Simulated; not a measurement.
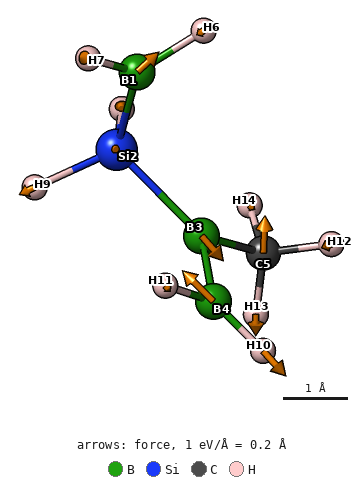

Starting geometry of CH9B3Si with the computed forces as orange arrows. Style: ball-and-stick. Shown from a free direction.

The run was meant to prepare an end point of a later path (hydrogen shift) calculation, from a guessed geometry; whether the relaxed structure still is that end point isn't judged here.

Method: UKS PBE-D4/6-31G. (collinear spin; force threshold 0.02 eV/Å; at most 50 steps)

> Is this structure relaxed? If not, where do the atoms go?

It isn't relaxed: the largest force vector, on a B atom, is 3.58 eV/Å. The final displacements have little in common with the starting forces (cosine between the two patterns −0.10). After 43 accepted moves (47 points after the start) the energy has fallen by 1.616 eV. Largest force component: 3.3 eV/Å at the start, 0.0086 eV/Å at the end. The line search rejected the trial steps at points 16, 34, 39, 46 of the run, counted from 0. The forces were under the threshold at step 24 (counted from 0), but the run went on from there. The largest move after the best rigid fit is that of an H atom, 2.42 Å. Largest moves by element: H 2.42 Å, B 0.80 Å, C 0.71 Å, Si 0.54 Å. Near-neighbour distances that change, for instance: B–Si 3.185 → 2.600 Å, B–Si 1.917 → 2.168 Å, B–B 1.729 → 1.593 Å, B–H 1.112 → 1.210 Å. Among the angles between lasting bonds that change: B–B–C 116.2° → 153.0°, Si–B–B 121.7° → 86.0°, B–Si–B 108.7° → 98.8°. Among other motions, groups turn about B–B by about 90°, B–Si by about 65°, B–Si by about 35°. Cost: 2.2 min on 2 threads of Arm Neoverse V1, with other jobs on the host, peak memory 0.18 GiB.
